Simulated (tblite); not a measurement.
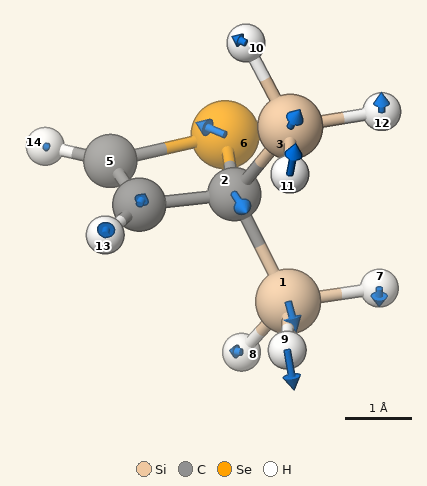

This is a relaxation of C3H8SeSi2. The starting structure is drawn; blue arrows show the displacements, magnified 5 times. The two geometries are superimposed by the best rigid fit.

The picture is a ball-and-stick view, seen from a free direction.

These are results of GFN2-xTB geometry optimisation, gas phase in tblite 0.8.0, not measurements. 

Describe the change and its energy.

Answer. Over 36 geometry steps the energy falls by 14.2 kcal/mol. A C atom moves most after the best rigid fit: 0.14 Å. By element the largest moves are C 0.14 Å, H 0.13 Å, Se 0.12 Å, Si 0.10 Å. Among the contacts that change: C–Se 1.816 → 2.035 Å, C–Se 1.955 → 1.906 Å, C–Si 1.856 → 1.904 Å, C–C 1.381 → 1.334 Å. Bond angles that change, for instance: C–C–Se 98.9° → 88.6°, C–C–C 95.5° → 104.0°, Si–C–Si 111.9° → 118.1°.

Timing: the GFN2-xTB geometry optimisation behind this (14 atoms in its input) took 0.26 s on one thread of Arm Neoverse V1, with a peak memory of 0.18 GiB. The host was shared with other jobs.
